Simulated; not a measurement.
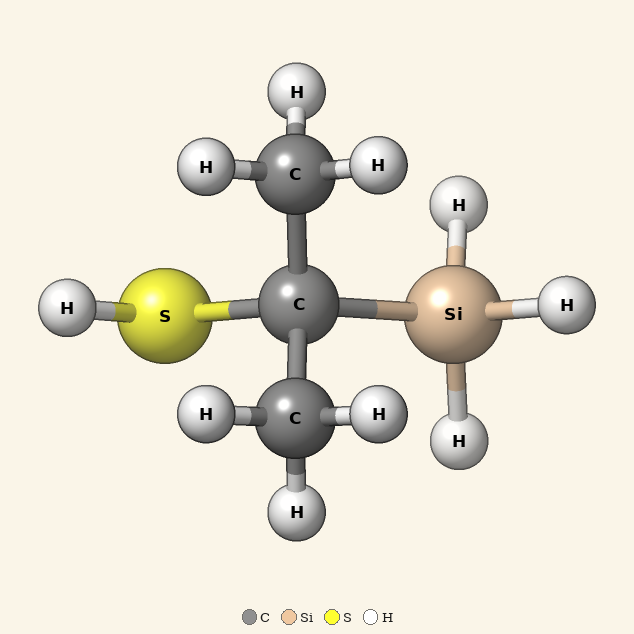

The computed structure is the end point of a PBE0-D4/def2-TZVP optimisation. No frequency run is at hand to confirm it as a minimum. Level of theory: RKS B3LYP-D4/def2-TZVPP.

Estimate the dipole moment.

1.71 D.

Give the HOMO energy (Kohn–Sham orbital) at this level.

−6.63 eV.

Give the LUMO energy (Kohn–Sham orbital) at this level.

−0.11 eV.

Give the dispersion correction at this level.

−61.3 kJ/mol.

Run time: the B3LYP-D4/def2-TZVPP single point behind this needed 4.9 s of wall time on one NVIDIA H100 GPU, with 2 threads of AMD EPYC 7R13. Shared host and GPU; development build.
